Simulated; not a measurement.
# Breaking a chain at one bond: linear Te chain

Runs of a linear Te chain, by RPBE; each point is a run of its own. Spin–orbit coupling is left out. Both spins are treated alike. The vertical scale is logarithmic.

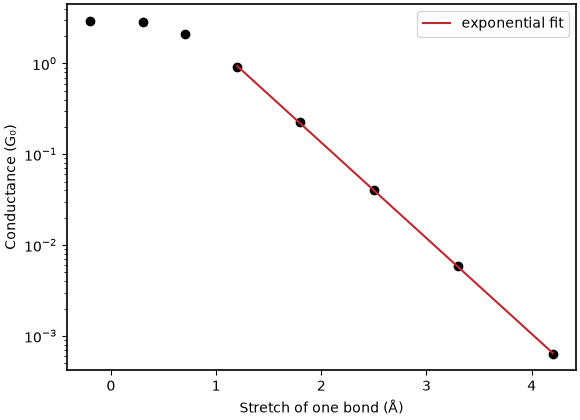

With the bond near its usual length the chain conducts 2.95 G₀; stretched by 4.2 Å it has 0.00064 G₀ left. Beyond 0.9 Å of stretch the conductance falls by a factor e for every 0.41 Å, which is a decay of β = 2.43 per Å. Single conductances are uncertain: the largest of the program's own error estimates, for steps of the potential in the leads, reaches 23 %, and others add to it.

| Stretch of one bond (Å) | Conductance (G₀) |
| --- | --- |
| −0.2 | 2.9 |
| 0.3 | 2.8 |
| 0.7 | 2.1 |
| 1.2 | 0.91 |
| 1.8 | 0.22 |
| 2.5 | 0.040 |
| 3.3 | 0.0058 |
| 4.2 | 0.00064 |

Unless a measurement is named, the values are calculated.

Wall times in the study that this comes from, which may hold more runs than are used here (SCF, transmission and DOS, RPBE, Te, 12 atoms, k-mesh 1×1×4, cutoff 420 eV): 8 runs, 30 to 41 s each, on 4 threads of Intel Xeon 6975P-C (Granite Rapids), shared host.
